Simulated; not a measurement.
**Phonon-limited resistivity of Ir(100) film of 5 layers**

The plan: relax Ir(100) film of 5 layers, check its phonons, and, if the lattice is stable, compute its Eliashberg function and ρ(T).

Calculated with an electronic-structure code; DFT PBE, scalar-relativistic, plane waves, PAW; PAW set soft_1.

## (1) The structure

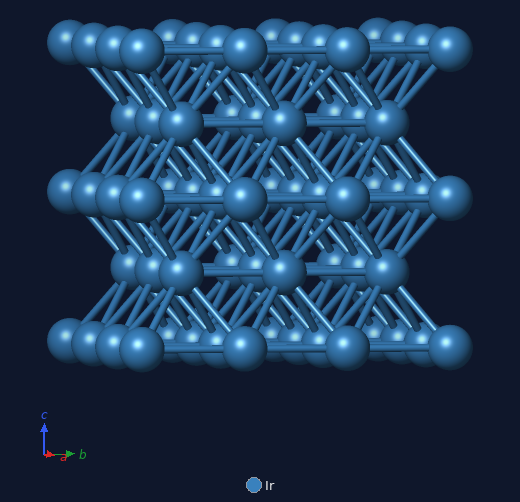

The starting structure, seen from the side, with the c axis up (iridium blue). 3×3×1 cells are drawn. Some periodic images of atoms are drawn too.

The cell holds 5 atoms: 5 Ir. Cell: a = 2.715 Å, b = 2.715 Å, c = 18.680 Å, α = 90.0°, β = 90.0°, γ = 90.0°. It derives from Ir. Vacuum lies along c.

## (2) Rough relaxation

The start is far from rest, so a relaxation with loose thresholds does the first part.

Input file input.yaml:

```yaml
crystal:
  lattice:
    - [2.71529, 0.0, 0.0]
    - [0.0, 2.71529, 0.0]
    - [0.0, 0.0, 18.68]
  atoms:
    - { symbol: Ir, position: [0.0, 0.0, 0.29443255] }
    - { symbol: Ir, position: [0.5, 0.5, 0.39721627] }
    - { symbol: Ir, position: [0.0, 0.0, 0.5] }
    - { symbol: Ir, position: [0.5, 0.5, 0.60278373] }
    - { symbol: Ir, position: [0.0, 0.0, 0.70556745] }
  periodic: [true, true, false]
kpoints:
  mp_grid: { grid: [8, 8, 1] }
hamiltonian:
  xc: pbe
  pseudopotentials: { kind: paw, paw: { folder: soft_1 } }
scf:
  occupations: { method: gaussian, width: 0.1 }
output:
  forces: true
  stress: true
  eigenvalues: true
relax:
  adjacent_minimum: "off"
  f_tol: 0.05
  max_steps: 80
  cell: { stress_2d_tol: 0.02 }
```

Started as:

```
dft run input.yaml --threads 4 --pin off --max-ram 20480MiB --backend cpu --events-out ev --progress --plain --runs-dir out
```

Numbers of over 12 decimals in the logs are rounded to 6 here.

The program printed:

```text
Warning: crystal.periodic: the lattice vector that does not repeat stood 0.000° off the slab's normal, 18.680 Å along it as the deck builds it. The run solves the slab on a vector along the normal, 39.160 Å long, with every atom where it was (on the deck's vector they left 11.00 Å outside them, and the widest stretch free of ions among them is 1.92 Å). A fractional position that the run reports is one of the run's ce [...]
The last accepted step is kept in <dir> (removed where the run ends without a failure and the disk answers)
crystal.periodic: the lattice vector that does not repeat stood 0.000° off the slab's normal, 18.680 Å along it as the deck builds it. The run solves the slab on a vector along the normal, 39.160 Å long, with every atom where it was (on the deck's vector they left 11.00 Å outside them, and the widest stretch free of ions among them is 1.92 Å). A fractional position that the run reports is one of the run's cell, which [...]
Engine: dft, aarch64-unknown-linux-gnu
Pseudopotentials: kind: paw
Pseudopotential: Ir, paw, valence charge 17, recommended cutoff 420 eV (normal), soft_1/Ir.paw
Functional definition: PBE
  parameter kappa = 0.804
  parameter beta = 0.066725
  exchange = pbe_x(kappa = kappa, mu = beta*pi^2/3)
  correlation = pbe_c(beta = beta)
Crystal: 5 atoms, lattice volume = 288.719 Å³
Basis set: ecut = 420 eV, 5751 PW (Γ), exchange–correlation on 40×40×540 points (8 copies of the dense FFT grid, shifted against one another)
Bands: 51, of which v1, the nominal top of the filled ones, is band 43 counted from 1 (42 counted from 0)
Symmetry: 16 space group operations
Space group: P4/mmm (ITA 123), of the structure as read, at distance tolerance 6.6e-5 Å
k-points: 15 of 64
Non-local potential: Ir, projectors of the file, l = 0: 3, l = 1: 2, l = 2: 2, l = 3: 1
PAW form: soft (Blöchl's): semilocal exchange-correlation on the pseudo side does not see the compensation charge
PAW one-centre angular grid: Ir, 590 points (default); XC on 64 Gauss nodes
Initial density: superposition of atomic densities (neutral atoms: chi_scale 0, normalization atom)
Initial wavefunctions: pseudopotential atomic-orbital guess
Functional: x = pbe(κ = 0.804, μ = 0.219515), c = pbe(β = 0.066725)
iter 1 solved again at ethr=3.02e-3 eV; its pass at ethr=3.10e-3 eV (dr2=2.57e0 eV) is discarded
SCF iter   1: F=—  HF=-59681.955790 eV  |F-HF|=—  |Δ(HF+E_count)|=         —  Δρ=2.56e-2  dr2=2.57e0  ethr=3.02e-3  ⟨swp⟩=1.3  Hψ=6781  notcnv=0
preconditioner: auto → LDOS  [metal: Δε(μ)=0.017 eV  Ē_g=6.248 eV  σ=0.100 eV  W_gap=0.10  n_scr=26 (ndim 8)  ℏωp=14.7 eV  f_vac=0.703  D(μ)=4.82/eV (n_scr^D=20)  β→1.0]
SCF iter   2: F=—  HF=-59681.974458 eV  |F-HF|=—  |Δ(HF+E_count)|=   1.87e-2  Δρ=2.21e-2  dr2=2.78e0  ethr=3.02e-3  ⟨swp⟩=4.9  Hψ=2046  notcnv=0
SCF iter   3: F=—  HF=-59681.378024 eV  |F-HF|=—  |Δ(HF+E_count)|=   5.96e-1  Δρ=3.64e-3  dr2=8.35e-2  ethr=3.02e-3  ⟨swp⟩=3.1  Hψ=1610  notcnv=0  defer=29
SCF iter   4: F=—  HF=-59681.390471 eV  |F-HF|=—  |Δ(HF+E_count)|=   1.24e-2  Δρ=2.18e-3  dr2=1.25e-2  ethr=9.82e-5  ⟨swp⟩=3.2  Hψ=1764  notcnv=0  defer=29
SCF iter   5: F=—  HF=-59681.387117 eV  |F-HF|=—  |Δ(HF+E_count)|=   3.35e-3  Δρ=5.42e-4  dr2=6.43e-4  ethr=1.47e-5  ⟨swp⟩=3.1  Hψ=1628  notcnv=0  defer=29
SCF iter   6: F=—  HF=-59681.387145 eV  |F-HF|=—  |Δ(HF+E_count)|=   2.81e-5  Δρ=2.10e-4  dr2=1.86e-4  ethr=7.57e-7  ⟨swp⟩=3.6  Hψ=1860  notcnv=0  defer=29
SCF iter   7: F=—  HF=-59681.387123 eV  |F-HF|=—  |Δ(HF+E_count)|=   2.13e-5  Δρ=8.37e-5  dr2=1.74e-5  ethr=2.18e-7  ⟨swp⟩=3.4  Hψ=1585  notcnv=0  defer=29
SCF iter   8: F=—  HF=-59681.386903 eV  |F-HF|=—  |Δ(HF+E_count)|=   2.21e-4  Δρ=1.43e-5  dr2=8.43e-7  ethr=2.05e-8  ⟨swp⟩=3.4  Hψ=1839  notcnv=0  defer=29
SCF iter   9: F=—  HF=-59681.386903 eV  |F-HF|=—  |Δ(HF+E_count)|=   5.69e-7  Δρ=9.78e-6  dr2=2.25e-7  ethr=1.18e-10  ⟨swp⟩=22.5  Hψ=5551  notcnv=0
iter 10 did not close the SCF: its close was put off until two iterations running show no level that it waits for move by more than its bar (scf_convergence_deferred on its scf_iter line)
SCF iter  10: F=-59681.386904 eV  HF=-59681.386903 eV  |F-HF|=3.79e-8  |Δ(HF+E_count)|=   3.78e-9  Δρ=1.45e-6  dr2=3.81e-9  ethr=1.18e-10  ⟨swp⟩=7.6  Hψ=3341  notcnv=0
SCF iter  11: F=-59681.386904 eV  HF=-59681.386904 eV  |F-HF|=2.79e-9  |Δ(HF+E_count)|=   3.67e-8  Δρ=3.97e-7  dr2=6.40e-10  ethr=4.48e-12  ⟨swp⟩=4.7  Hψ=3340  notcnv=0
SCF 1 converged in 11 iterations: F = -59681.386904 eV  dr2 = 6.40e-10
  greatest PAW one-centre occupation: 1.000 electrons in one spin orbital (limit 2), on the Ir atom at site 2 (counted from 0), in its partial waves of l = 0
relax step   1: F+E_penalty+E_count = -59681.38690351 eV  Δ(F+E_penalty+E_count) = +0.000e0 eV  max|allowed force component| = 1.121e0 eV/Å  Δτ_max = 0.0000 Å  P = -4.083 N/m  Ω = 288.719 Å³  fix = [c, alpha, beta]  reactions: c +0.000 N/m  (11 SCF iters, dr2 threshold 1.00e-7 eV, accepted)
Crystal: 5 atoms, lattice volume = 281.786 Å³
Basis set: ecut = 420 eV, 5551 PW (Γ), exchange–correlation on 40×40×540 points (8 copies of the dense FFT grid, shifted against one another)
Initial density: handed on by an earlier stage of this run
Initial wavefunctions: those handed on with the density
iter 1 solved again at ethr=2.11e-4 eV; its pass at ethr=3.10e-3 eV (dr2=1.79e-1 eV) is discarded
SCF iter   1: F=—  HF=-59681.358044 eV  |F-HF|=—  |Δ(HF+E_count)|=         —  Δρ=7.84e-3  dr2=1.82e-1  ethr=2.11e-4  ⟨swp⟩=2.9  Hψ=5601  notcnv=0
preconditioner: auto → LDOS  [metal: Δε(μ)=0.033 eV  Ē_g=6.340 eV  σ=0.100 eV  W_gap=0.18  n_scr=26 (ndim 8)  ℏωp=14.8 eV  f_vac=0.705  D(μ)=4.66/eV (n_scr^D=20)  β→1.0]
SCF iter   2: F=—  HF=-59681.354540 eV  |F-HF|=—  |Δ(HF+E_count)|=   3.50e-3  Δρ=3.46e-3  dr2=5.43e-2  ethr=2.11e-4  ⟨swp⟩=2.4  Hψ=1336  notcnv=0
SCF iter   3: F=—  HF=-59681.340257 eV  |F-HF|=—  |Δ(HF+E_count)|=   1.43e-2  Δρ=1.19e-3  dr2=7.31e-3  ethr=6.38e-5  ⟨swp⟩=3.9  Hψ=2022  notcnv=0
SCF iter   4: F=—  HF=-59681.338643 eV  |F-HF|=—  |Δ(HF+E_count)|=   1.61e-3  Δρ=3.45e-4  dr2=3.51e-4  ethr=8.60e-6  ⟨swp⟩=3.1  Hψ=1558  notcnv=0
SCF iter   5: F=—  HF=-59681.338432 eV  |F-HF|=—  |Δ(HF+E_count)|=   2.12e-4  Δρ=6.84e-5  dr2=7.70e-6  ethr=4.13e-7  ⟨swp⟩=3.3  Hψ=1756  notcnv=0
SCF iter   6: F=—  HF=-59681.338446 eV  |F-HF|=—  |Δ(HF+E_count)|=   1.41e-5  Δρ=1.85e-5  dr2=1.02e-6  ethr=9.06e-9  ⟨swp⟩=3.9  Hψ=1915  notcnv=0
SCF iter   7: F=-59681.338448 eV  HF=-59681.338447 eV  |F-HF|=1.80e-7  |Δ(HF+E_count)|=   1.88e-6  Δρ=4.32e-6  dr2=5.13e-8  ethr=5.88e-10  ⟨swp⟩=15.5  Hψ=4973  notcnv=0
[...]
preconditioner: auto → LDOS  [metal: Δε(μ)=0.065 eV  Ē_g=6.156 eV  σ=0.100 eV  W_gap=0.35  n_scr=26 (ndim 8)  ℏωp=14.7 eV  f_vac=0.705  D(μ)=4.24/eV (n_scr^D=20)  β→1.0]
SCF iter   2: F=—  HF=-59681.466370 eV  |F-HF|=—  |Δ(HF+E_count)|=   2.70e-3  Δρ=1.81e-3  dr2=1.76e-2  ethr=8.05e-5  ⟨swp⟩=3.0  Hψ=1449  notcnv=0
SCF iter   3: F=—  HF=-59681.463059 eV  |F-HF|=—  |Δ(HF+E_count)|=   3.31e-3  Δρ=6.18e-4  dr2=3.07e-3  ethr=2.08e-5  ⟨swp⟩=3.1  Hψ=1308  notcnv=0
SCF iter   4: F=—  HF=-59681.462298 eV  |F-HF|=—  |Δ(HF+E_count)|=   7.61e-4  Δρ=1.38e-4  dr2=2.26e-5  ethr=3.61e-6  ⟨swp⟩=3.5  Hψ=1566  notcnv=0
SCF iter   5: F=—  HF=-59681.462351 eV  |F-HF|=—  |Δ(HF+E_count)|=   5.24e-5  Δρ=4.28e-5  dr2=3.47e-6  ethr=2.66e-8  ⟨swp⟩=4.2  Hψ=2185  notcnv=0
SCF iter   6: F=—  HF=-59681.462129 eV  |F-HF|=—  |Δ(HF+E_count)|=   2.21e-4  Δρ=1.09e-5  dr2=2.56e-7  ethr=4.09e-9  ⟨swp⟩=4.0  Hψ=1983  notcnv=0
SCF iter   7: F=—  HF=-59681.462129 eV  |F-HF|=—  |Δ(HF+E_count)|=   1.65e-7  Δρ=2.89e-6  dr2=4.75e-8  ethr=3.02e-10  ⟨swp⟩=3.6  Hψ=1881  notcnv=0
SCF iter   8: F=—  HF=-59681.462129 eV  |F-HF|=—  |Δ(HF+E_count)|=   1.99e-8  Δρ=7.17e-7  dr2=1.02e-9  ethr=5.59e-11  ⟨swp⟩=3.7  Hψ=1736  notcnv=0
SCF iter   9: F=—  HF=-59681.462129 eV  |F-HF|=—  |Δ(HF+E_count)|=   8.50e-9  Δρ=2.56e-7  dr2=2.53e-10  ethr=1.20e-12  ⟨swp⟩=3.6  Hψ=1911  notcnv=0
SCF iter  10: F=—  HF=-59681.462129 eV  |F-HF|=—  |Δ(HF+E_count)|=   3.23e-9  Δρ=5.98e-8  dr2=2.54e-11  ethr=1.00e-12  ⟨swp⟩=2.0  Hψ=929  notcnv=0
SCF iter  11: F=—  HF=-59681.462129 eV  |F-HF|=—  |Δ(HF+E_count)|=  1.02e-10  Δρ=3.41e-8  dr2=3.39e-12  ethr=1.00e-12  ⟨swp⟩=16.1  Hψ=6068  notcnv=0
SCF iter  12: F=-59681.462129 eV  HF=-59681.462129 eV  |F-HF|=6.55e-11  |Δ(HF+E_count)|=  3.86e-10  Δρ=8.72e-9  dr2=2.65e-13  ethr=1.00e-12  ⟨swp⟩=8.9  Hψ=4147  notcnv=0
SCF 3 converged in 12 iterations: F = -59681.462129 eV  dr2 = 2.65e-13
relax step   3: F+E_penalty+E_count = -59681.46212936 eV  Δ(F+E_penalty+E_count) = -7.523e-2 eV  max|allowed force component| = 1.187e-1 eV/Å  Δτ_max = 0.0541 Å  P = -0.672 N/m  Ω = 286.754 Å³  energy of the carried Pulay correction = +2.573e-4 eV  fix = [c, alpha, beta]  reactions: c +0.000 N/m  (12 SCF iters, accepted)
[...]
relax step   4: F+E_penalty+E_count = -59681.46322538 eV  Δ(F+E_penalty+E_count) = -1.096e-3 eV  max|allowed force component| = 3.246e-2 eV/Å  Δτ_max = 0.0139 Å  P = +0.698 N/m  Ω = 286.307 Å³  energy of the carried Pulay correction = +3.162e-4 eV  fix = [c, alpha, beta]  reactions: c +0.000 N/m  (5 SCF iters, dr2 threshold 5.00e-7 eV, accepted)
[...]
relax step   5: F+E_penalty+E_count = -59681.46351567 eV  Δ(F+E_penalty+E_count) = -2.903e-4 eV  max|allowed force component| = 3.221e-3 eV/Å  Δτ_max = 0.0023 Å  P = +0.003 N/m  Ω = 286.827 Å³  energy of the carried Pulay correction = +2.476e-4 eV  fix = [c, alpha, beta]  reactions: c +0.000 N/m  (4 SCF iters, dr2 threshold 3.90e-7 eV, accepted)
Initial wavefunctions: pseudopotential atomic-orbital guess (no wavefunctions were taken with the density)
iter 1 solved again at ethr=1.59e-8 eV; its pass at ethr=3.10e-3 eV (dr2=1.35e-5 eV) is discarded
SCF iter   1: F=—  HF=-59681.463350 eV  |F-HF|=—  |Δ(HF+E_count)|=         —  Δρ=1.16e-5  dr2=1.60e-7  ethr=1.59e-8  ⟨swp⟩=9.9  Hψ=11040  notcnv=0
preconditioner: auto → LDOS  [metal: Δε(μ)=0.059 eV  Ē_g=6.182 eV  σ=0.100 eV  W_gap=0.32  n_scr=26 (ndim 8)  ℏωp=14.7 eV  f_vac=0.706  D(μ)=4.14/eV (n_scr^D=20)  β→1.0]
SCF iter   2: F=—  HF=-59681.463252 eV  |F-HF|=—  |Δ(HF+E_count)|=   9.79e-5  Δρ=5.34e-6  dr2=2.18e-7  ethr=1.89e-10  ⟨swp⟩=4.3  Hψ=2374  notcnv=0
SCF iter   3: F=—  HF=-59681.463252 eV  |F-HF|=—  |Δ(HF+E_count)|=   1.81e-8  Δρ=1.33e-6  dr2=1.49e-8  ethr=1.89e-10  ⟨swp⟩=3.6  Hψ=1780  notcnv=0
SCF iter   4: F=—  HF=-59681.463252 eV  |F-HF|=—  |Δ(HF+E_count)|=   5.77e-9  Δρ=4.04e-7  dr2=5.70e-10  ethr=1.75e-11  ⟨swp⟩=3.0  Hψ=1579  notcnv=0
SCF iter   5: F=—  HF=-59681.463252 eV  |F-HF|=—  |Δ(HF+E_count)|=   1.42e-9  Δρ=1.05e-7  dr2=2.28e-11  ethr=1.00e-12  ⟨swp⟩=3.5  Hψ=1838  notcnv=0
SCF iter   6: F=—  HF=-59681.463252 eV  |F-HF|=—  |Δ(HF+E_count)|=  4.00e-10  Δρ=3.28e-8  dr2=3.19e-12  ethr=1.00e-12  ⟨swp⟩=19.1  Hψ=6268  notcnv=0
SCF iter   7: F=-59681.463252 eV  HF=-59681.463252 eV  |F-HF|=1.16e-10  |Δ(HF+E_count)|=  2.98e-10  Δρ=9.36e-9  dr2=2.59e-13  ethr=1.00e-12  ⟨swp⟩=9.1  Hψ=4240  notcnv=0
SCF 6 converged in 7 iterations: F = -59681.463252 eV  dr2 = 2.59e-13
relax step   6: F+E_penalty+E_count = -59681.46325222 eV  Δ(F+E_penalty+E_count) = +2.635e-4 eV  max|allowed force component| = 3.152e-3 eV/Å  Δτ_max = 0.0000 Å  P = +0.008 N/m  Ω = 286.827 Å³  fix = [c, alpha, beta]  reactions: c +0.000 N/m  stress off target by 7.79e-3 N/m on what of the cell is left free  SCF on the basis re-selected at this cell (its energy is not comparable with the rows above)  (7 SCF iters)
basis re-selected at this cell: Δ(F+E_penalty+E_count) = +2.635e-4 eV, ΔP = +0.004 N/m vs the last step (what re-selecting the basis moved, of the pressure what is left beyond the Pulay correction that the steps carried, after the strain that the cell walked since its last selection, with what the two solves' SCF thresholds leave and, on support functions, any second-order correction that the steps lacked; it is no m [...]
SCF converged after 7 iterations
Free energy (F): -59681.463252 eV
Harris-Foulkes:  -59681.463252 eV  (|F-HF|=1.16e-10)
Internal energy: -59681.442554 eV  (E = F + TS)
E sigma→0 (E₀):  -59681.452903 eV
Entropy (-TS):   -0.020698 eV (-4.140 meV/atom)
Fermi energy:    -5.504299 eV
--- Per-component energies (eV) ---
  E_band       = -3050.668112
  E_kinetic    = 2697.063126
  E_local      = -596291.354149  (includes V_loc(G=0)·N_el)
  E_nonlocal   = 950.745338
  E_hartree    = 296137.716556
  E_xc         = -1148.171167
  E_vxc        = -1279.202909  (∫ρ·V_xc dr)
  E_paw        = -46326.201963  (= ΣΔE_a)
  E_vpaw       = -1403.354511  (= ΣTr[D̂ρ^β])
  E_aug_tail   = 0.001761  (compensation charges beyond the density's cutoff)
  E_ewald      = 284298.757944
  E_smearing   = -0.020698  (= −TS)
  E_closure    = 0.000000  (closes the sum)
  Σ components = -59681.463252   (vs F -59681.463252, Δ=0.00e0)
--- Forces (eV/Å), atoms counted from 1 ---
  atom   1  Ir     0.00000000     0.00000000    -0.00108292
  atom   2  Ir     0.00000000     0.00000000     0.00315195
  atom   3  Ir    -0.00000000    -0.00000000     0.00000000
  atom   4  Ir     0.00000000     0.00000000    -0.00315195
  atom   5  Ir     0.00000000     0.00000000     0.00108292
  max |Σ_I F_I| component: 1.33e-28 eV/Å
--- 2D stress c σ (N/m, compression-positive) ---
        0.007789       0.000000       0.000000
        0.000000       0.007789       0.000000
        0.000000       0.000000       0.000000
  P = ½ c Tr σ = 0.0078 N/m
--- Band table (eV; the first three rows and the last of 15) ---
  k-point 0: bands = [... 39 lower, -6.7971, -6.4811, -6.1625, -5.3561, -5.2303, -5.2303, -5.0258, -4.6631, ... 4 higher]
  k-point 1: bands = [... 39 lower, -6.7913, -6.4544, -6.3977, -6.0640, -5.9976, -5.3976, -5.0187, -4.9839, ... 4 higher]
  k-point 2: bands = [... 39 lower, -6.6331, -6.4958, -6.3927, -6.3812, -6.0710, -5.5290, -4.9898, -4.5316, ... 4 higher]
  k-point 14: bands = [... 39 lower, -4.8802, -4.1052, -4.1032, -3.8893, -3.3269, -3.3268, -2.3911, -2.3911, ... 4 higher]
--- Relaxed structure (5 steps of the walk, 4 accepted, 1 SCFs on fresh bases) ---
  F+E_penalty+E_count = -59681.46325222 eV   max|allowed force component| = 3.152e-3 eV/Å   (the final SCF, on the basis selected at the relaxed cell)
  cell:  # Å, volume = 286.8273 Å³
    - [2.706381, 0, 0.0]
    - [0, 2.706381, 0.0]
    - [0.0, 0.0, 39.159999864]
  atoms:
    - { symbol: Ir, position: [0, 0, 0.140891] }
    - { symbol: Ir, position: [0.500000, 0.500000, 0.188185] }
    - { symbol: Ir, position: [0, 0, 0.238509] }
    - { symbol: Ir, position: [0.500000, 0.500000, 0.288832] }
    - { symbol: Ir, position: [0, 0, 0.336127] }
```

Wall time 32 s (4 threads of Arm Neoverse V1, shared host); peak memory 0.73 GiB.

The steps of the relaxation:

| step | energy less that of the first step (eV) | largest force component (eV/Å) | volume (Å³) |
| --- | --- | --- | --- |
| 1 | 0.0000 | 1.1211 | 288.72 |
| 2 | 0.0485 | 1.4294 | 281.79 |
| 3 | -0.0752 | 0.1187 | 286.75 |
| 4 | -0.0763 | 0.0325 | 286.31 |
| 5 | -0.0766 | 0.0032 | 286.83 |
| 6* | -0.0763 | 0.0032 | 286.83 |

Relaxation steps marked * repeat the geometry before them on a plane-wave basis chosen anew for their cell, so energy and pressure can jump there. Relaxation step 2 was tried and not accepted.

The run keeps the 16 symmetry operations that it works with, so distortions that break them were not tested.

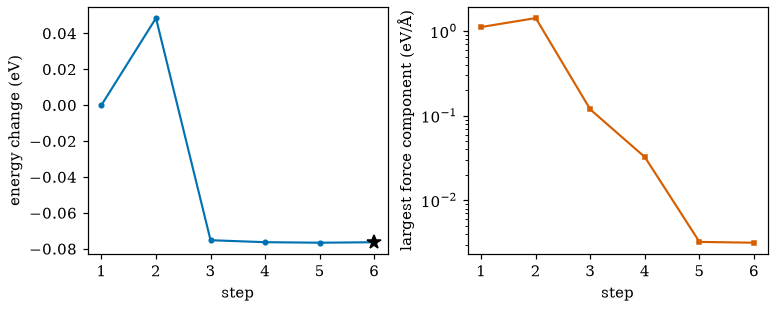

Energy and largest force along the relaxation. Stars mark steps on a basis chosen anew.

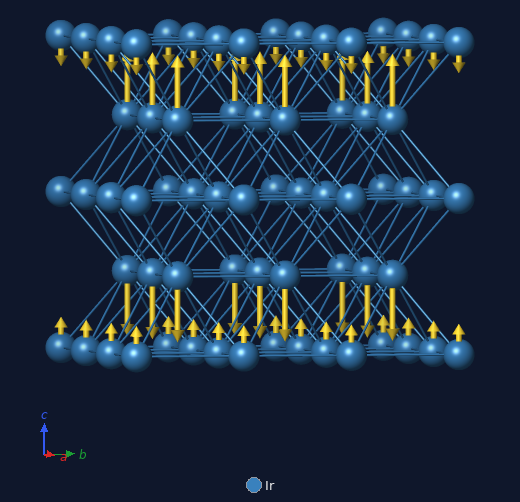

Displacements in the relaxation, exaggerated, measured against the changing cell; the longest in the cell stands for 0.05 Å. 3×3×1 cells are drawn. Some periodic images of atoms are drawn too.

| cell as run | before | after | change |
| --- | --- | --- | --- |
| a (Å) | 2.715 | 2.706 | -0.3 % |
| b (Å) | 2.715 | 2.706 | -0.3 % |

The atoms that moved most (Å, along periodic axes as changes of fractional coordinates times the final cell, across vacuum about the mean position):

| atom | dx | dy | dz | length |
| --- | --- | --- | --- | --- |
| Ir4 | 0.000 | 0.000 | 0.051 | 0.051 |
| Ir2 | 0.000 | 0.000 | -0.051 | 0.051 |
| Ir5 | 0.000 | 0.000 | -0.017 | 0.017 |
| Ir1 | 0.000 | 0.000 | 0.017 | 0.017 |

Final coordinates:

```xyz
5
Lattice="2.7064 0.0000 0.0000 0.0000 2.7064 0.0000 0.0000 0.0000 39.1600" Properties=species:S:1:pos:R:3
Ir    0.0000    0.0000    5.5173
Ir    1.3532    1.3532    7.3693
Ir    0.0000    0.0000    9.3400
Ir    1.3532    1.3532   11.3107
Ir    0.0000    0.0000   13.1627
```

Numbers from this step:

| Item | Value |
| --- | --- |
| metallic on mesh | yes |
| gap on the k-mesh | 0 eV |

The relaxation ends with a largest force component of 0.0032 eV/Å.

(Part 1 of 4 ends here.)

[Logs are printed without paths, hosts, clocks, repeated set-up lines and the standing remarks that a program may print on its own settings, such as how far it seeks lower states.]

[Hosts, paths, dates, database ids (printed as entryN), source tags and the programs' standing remarks are cut or masked in the printed files.]
